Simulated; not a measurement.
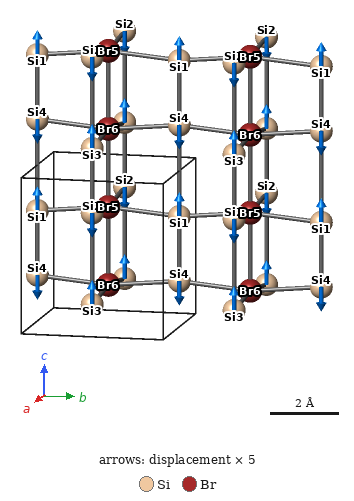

A relaxation of a crystal of Si2Br (a generated structure, set up in P4_2/mmc) (coarse preliminary run). The starting structure is drawn; blue arrows show the displacements (the part carried along by the change of the cell is left out), 5 times their true length.

The picture is a ball-and-stick view of the cell of the calculation, repeated 1 × 2 × 2 with one cell outlined, seen slightly off an axis.

All numbers below come from DFT PBE, scalar-relativistic, plane waves, PAW. Settings: plane-wave cutoff 420 eV; k-point mesh 4 × 4 × 4; occupations gaussian; smearing width 0.1 eV; no spin polarisation; cell and atoms relaxed; force threshold 0.04 eV/Å; at most 70 steps.

What happened in the run?

Answer. The largest moves relative to the cell, 0.15 Å, are those of Si1, Si2, Si3 and Si4. Si3 goes along +c. Br stays in place. The drawn cell changes as follows: a = b 4.285 → 5.556 Å (+29.7 %), c 4.671 → 5.569 Å (+19.2 %); the volume changes by +100.5 %. Near-neighbour distances that change, for instance: Si1–Si2 3.056 → 3.933 Å, Si1–Br6 3.025 → 3.870 Å, Si1–Si4 1.937 → 2.603 Å, Si1–Br5 2.152 → 2.779 Å. Among the angles between lasting bonds that change: Si1–Br5–Si1 169.4° → 176.3°, Br5–Si1–Br5 169.4° → 176.3°, Si4–Si1–Br5 95.3° → 91.9°. The space group stays P4_2/mmc (No. 131). After 15 accepted moves (18 points after the start) the energy has fallen by 2227 meV per atom. The largest force component goes from 8 to 0.0039 eV/Å. The pressure goes from 92.35 to −0.01 GPa. The line search rejected the trial step at point 15 of the run, counted from 0. At 2 points the geometry stayed and the basis and grid were re-selected for the new cell (energy shift of 41.9 meV per atom at most each time). The run took 32 s on 1 thread of Intel(R) Xeon(R) Gold 6455B (Sapphire Rapids), on a shared host, peak memory 0.44 GiB.
